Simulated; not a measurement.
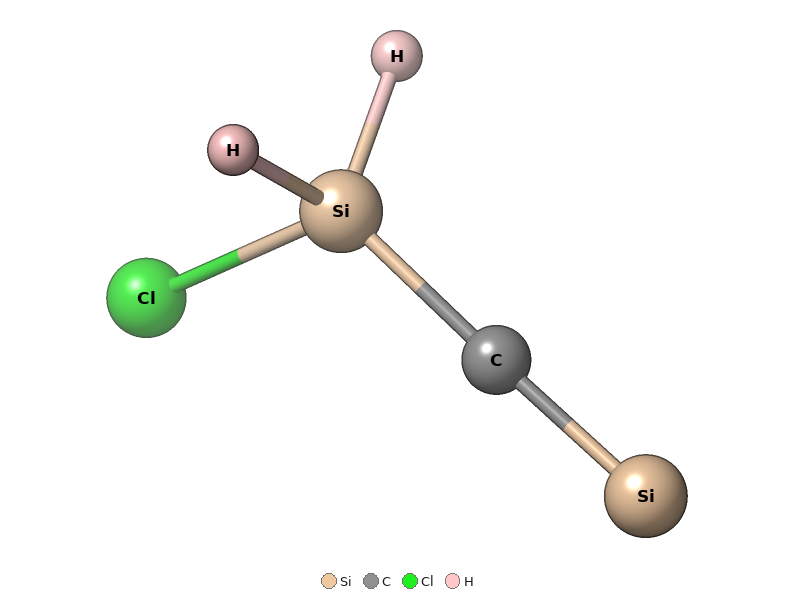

Atoms fade into the background with distance from the viewer. The species has charge −1 and is a spin singlet. Computed geometry: PBE-D4/def2-SVPD optimisation. No frequency run is at hand to confirm it as a minimum.

**List the symmetry elements and name the point group.**

It has 1 mirror plane, so the point group is Cs. The group has 2 operations. The geometry is achiral, and symmetry allows a dipole moment.

Run time: a run of the calculation behind this (6 atoms in its input) needed 19 s of wall time on 2 threads of Arm Neoverse V2. The host was shared, so the time is rough. The program was a development build.
